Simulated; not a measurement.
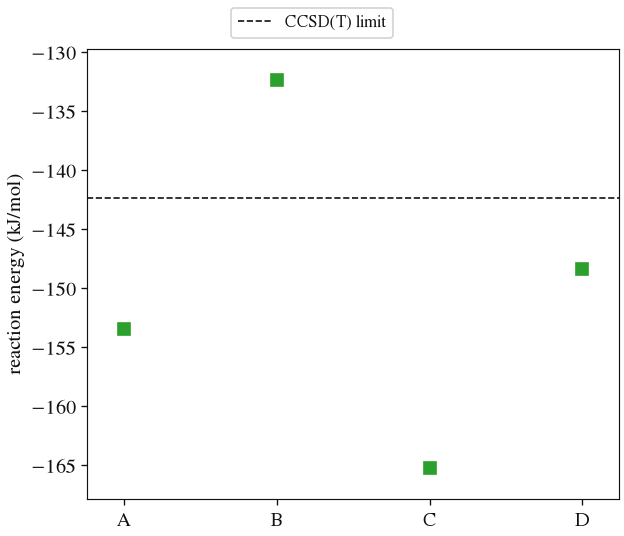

Electronic reaction energy of CH₇InN₂ ([CH3][In]([NH2])[NH2]) + HBr (Br) → CH₅BrInN ([CH3][In]([NH2])[Br]) + NH₃ (N) (SMILES in brackets) at several levels (functionals in def2-TZVPP unless a basis is named), isolated molecules at PBE0-D4 triple-zeta geometries, minima by their frequencies, no zero-point or thermal terms. The line is frozen-core CCSD(T) at the basis limit (MP2 extrapolated from triple and quadruple zeta, plus CCSD(T) less MP2 in a smaller set). RPA holds a correlation term that converges slowly with the basis, so part of the distance to the limit is basis error. The distance of MP2/def2-SVP to the limit includes basis error. Core potentials past Kr.

**The letters stand for HF/def2-TZVPP, MP2/def2-SVP, RPA and r2SCAN0-D4. Which is which?**

A: r2SCAN0-D4 (−153.5 kJ/mol); B: RPA (−132.4 kJ/mol); C: HF/def2-TZVPP (−165.3 kJ/mol); D: MP2/def2-SVP (−148.4 kJ/mol).

Caveats: no scalar relativity up to krypton; outer-core shells are correlated without core-valence functions, which makes the correlated values less sure; spin-orbit coupling is left out, and with In it can shift these values.
